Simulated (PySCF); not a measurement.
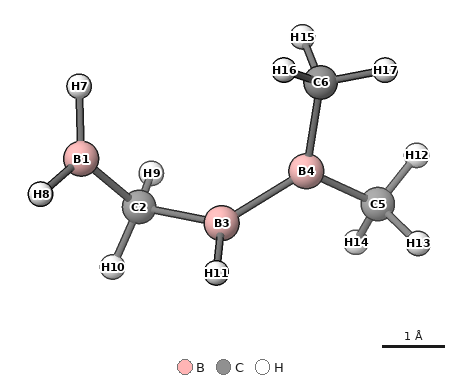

Starting structure of C$_{3}$H$_{11}$B$_{3}$. Style: ball-and-stick. Shown at a tilt.

The start comes from GFN2-xTB.

Level of theory: PBE0-D3(BJ)/def2-SVP geometry optimisation, gas phase (PySCF).

```xyz
17

B     2.4177   -0.8183   -1.0658
C     1.4537    0.3934   -1.2612
B     0.7935    0.6395    0.1667
B    -0.7619    0.2206    0.4655
C    -1.9790    1.2344    0.3613
C    -1.1359   -1.2687    0.8679
H     2.0563   -1.9064   -1.3053
H     3.5004   -0.6542   -0.6514
H     0.7012    0.2139   -2.0270
H     2.0197    1.2894   -1.5165
H     1.5081    1.1053    0.9785
H    -2.9413    0.7518    0.2019
H    -2.0502    1.7678    1.3102
H    -1.8502    1.9969   -0.4043
H    -1.4637   -1.7801   -0.0381
H    -0.3083   -1.8479    1.2718
H    -1.9670   -1.3255    1.5686
```

What does the optimiser find from here?

Over 13 geometry steps the energy falls by 3.44 kcal/mol. Largest force component: 1.2 eV/Å at the start, 0.023 eV/Å at the end. H7 moves most after the best rigid fit: 0.62 Å. Largest moves by element: H 0.62 Å, B 0.28 Å, C 0.23 Å. Among the contacts that change: B3–H11 1.178 → 1.219 Å, B1–H7 1.171 → 1.211 Å, B3–B4 1.638 → 1.677 Å, C2–H10 1.090 → 1.112 Å. Bond angles that change, for instance: B3–C2–H10 107.4° → 97.6°, B1–C2–H9 112.8° → 117.6°, B4–C5–H13 107.8° → 104.4°. The run took roughly 90 core-seconds on a shared host.

The structure at the end:

```xyz
17

B     2.6424   -0.6594   -1.1254
C     1.3743    0.1959   -1.3368
B     0.7725    0.4382    0.1022
B    -0.8401    0.1684    0.4730
C    -1.9191    1.3137    0.3839
C    -1.3036   -1.2725    0.9179
H     2.6603   -1.8389   -1.4010
H     3.6252   -0.1657   -0.6198
H     0.6483   -0.1485   -2.0843
H     1.7026    1.2399   -1.5363
H     1.5413    0.8391    0.9584
H    -2.9436    0.9439    0.2160
H    -1.9190    1.7727    1.3931
H    -1.6989    2.1270   -0.3234
H    -1.6417   -1.7549   -0.0215
H    -0.5271   -1.9265    1.3415
H    -2.1808   -1.2604    1.5852
```

After the run, drawn alike:

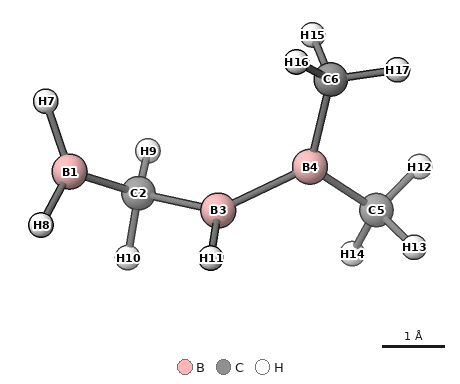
